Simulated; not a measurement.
# BNHS (quartet): trial inputs and their diagnosis at distance B1–S2 = 2.325 Å

2 inputs are run for BNHS (quartet) as typed; the log has to tell whether the result can be used and what must change.

Computed with an electronic-structure code, Gaussian basis. Level: the settings change from run to run.

## 1. The system

The geometry derives from a PBE0/def2-TZVP stationary point (not a proven minimum). One bond is set to the value named and the two fragments are kept rigid.

4 atoms, charge 0, spin multiplicity 4.

Atoms are counted from 1 here; the program's logs count them from 0.

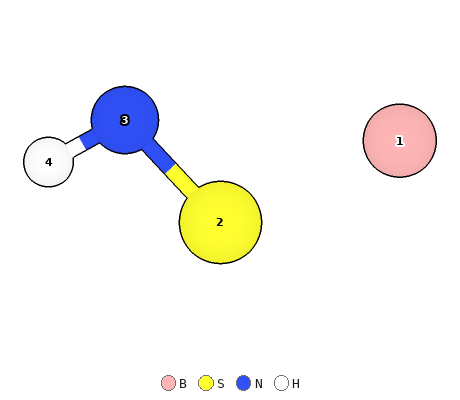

The structure; boron pink, sulfur yellow, nitrogen blue, hydrogen white; atoms are numbered from 1 in the order of the file.

Geometry (Å):

```xyz
4
BHNS
B     0.00000   -0.94659    1.85553
S     0.00000    0.49268    0.02958
N     0.00000   -0.41730   -1.34831
H     0.00000    0.27851   -2.10650
```

## 2. Input 1

File in.yaml:

```yaml
crystal:
  periodic: [false, false, false]
  atoms:
    - {symbol: B, position_ang: [0.000000, -0.946591, 1.855534]}
    - {symbol: S, position_ang: [0.000000, 0.492682, 0.029577]}
    - {symbol: N, position_ang: [0.000000, -0.417299, -1.348309]}
    - {symbol: H, position_ang: [0.000000, 0.278512, -2.106500]}
basis:
  gaussian: {orbitals: 6-31G}
magnetization: {spin_polarized: false, initial_magnetization: 3}
correlation: {method: sc_nevpt2, electrons: outside_noble_gas}
accuracy: high
scf: {lower_state_search: light}
```

Command:

```bash
$ dft run in.yaml --threads 1 --pin off --events-out ev --progress --plain --max-ram 2393MiB
```

Log:

```text
Error: this correlation method needs an active space: name one as the reference
```

Wall time 0.11 s (1 thread of AMD EPYC, shared host).

What is wrong: The run was refused. This method needs an active space and has none. To mend it, add an active_space block.

## 3. Input 2

File in.yaml:

```yaml
crystal:
  periodic: [false, false, false]
  atoms:
    - {symbol: B, position_ang: [0.000000, -0.946591, 1.855534]}
    - {symbol: S, position_ang: [0.000000, 0.492682, 0.029577]}
    - {symbol: N, position_ang: [0.000000, -0.417299, -1.348309]}
    - {symbol: H, position_ang: [0.000000, 0.278512, -2.106500]}
basis:
  gaussian: {orbitals: cc-pVDZ}
magnetization: {spin_polarized: false, initial_magnetization: 3}
hamiltonian: {xc: pbe}
correlation: {active_space: {window: {electrons: 5, orbitals: 5}}}
```

Launched as before.

Log:

```text
Error: invalid value for `correlation.active_space`: it starts from restricted Hartree–Fock orbitals; set hamiltonian.xc: hf without magnetization.spin_polarized
```

It took 0.09 s on 1 thread of AMD EPYC, shared host.

**Diagnosis.** The run was refused. An active space is asked on a functional's orbitals. Cure: start from Hartree-Fock.

## 4. How the runs ended

```
input                level    ended                                                cause    time
    1    'sc_nevpt2'/6-31G  refused       this method needs an active space and has none  0.11 s
    2  CASSCF(5,5)/cc-pVDZ  refused  an active space is asked on a functional's orbitals  0.09 s
```

2 refused.
